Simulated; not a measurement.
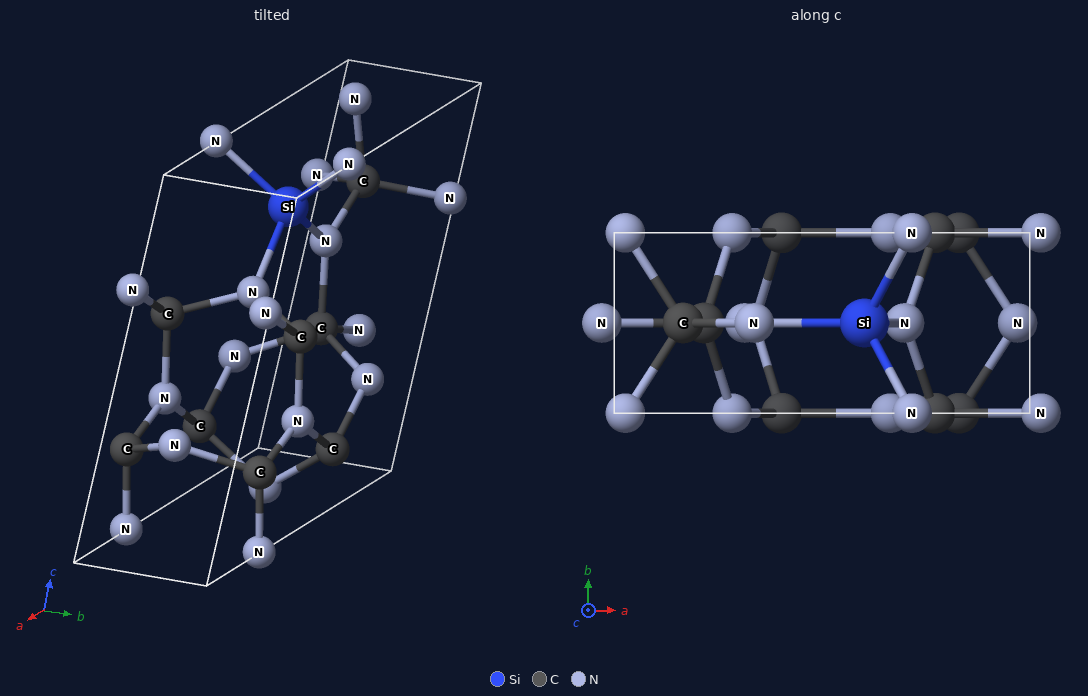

This ball-and-stick model is shown slightly off an axis and along the c axis. Thin lines show the conventional unit cell, with boundary atoms drawn in all their periodic places.

SiC5N8, space group Pm (No. 6), a = 6.555 Å, b = 2.493 Å, c = 6.647 Å, α = 90.00°, β = 118.76°, γ = 90.00°. The initial geometry was a structure type filled with these elements by a generator (whether the compound takes this form wasn't checked). Earlier steps of the study may have refined or changed the cell and positions. A calculation with the program used it as input.

This one geometry was computed with an electronic-structure code (DFT, plane waves, PAW) at four levels of theory: PBE0, r2SCAN, PBE and HSE06. It was relaxed beforehand with r2SCAN.

### Which level gives the highest pressure at this volume, and what does that say about its equilibrium volume?

Highest: PBE (5.8 GPa), which points to the largest equilibrium volume. Lowest, with the smallest volume: PBE0 (-5.3 GPa) and HSE06 (-5.2 GPa). Levels within 0.5 GPa of each other can't be told apart.

### How does the band gap change with the level of theory?

PBE: a gap of 2.81 eV, indirect; r2SCAN: a gap of 3.31 eV, indirect; HSE06: a gap of 4.28 eV, indirect; PBE0: a gap of 5.06 eV, indirect.

### Collect the results in a table.

| level | cutoff (eV) | k-mesh of the run's cell | gap (eV) | pressure (GPa) |
| --- | --- | --- | --- | --- |
| PBE0 | 420 | 4×6×4 | 5.06 | -5.3 |
| r2SCAN | 500 | 4×10×4 | 3.31 | 0.0 |
| PBE | 420 | 4×10×4 | 2.81 | 5.8 |
| HSE06 | 420 | 4×6×4 | 4.28 | -5.2 |

Gaps are taken on the k-mesh, the band path or extra points of each run.

Wall time of the runs with 14 atoms in the input: r2SCAN single point, 6.9 s; PBE band structure, 6.9 s; HSE06 single point, 85 s; PBE0 single point, 89 s. They ran on one NVIDIA H100 GPU, with 2 threads of AMD EPYC 7R13 (Zen 3). The times give a sense of scale, and aren't a controlled comparison. The hosts were shared with other jobs. The program was a development build.
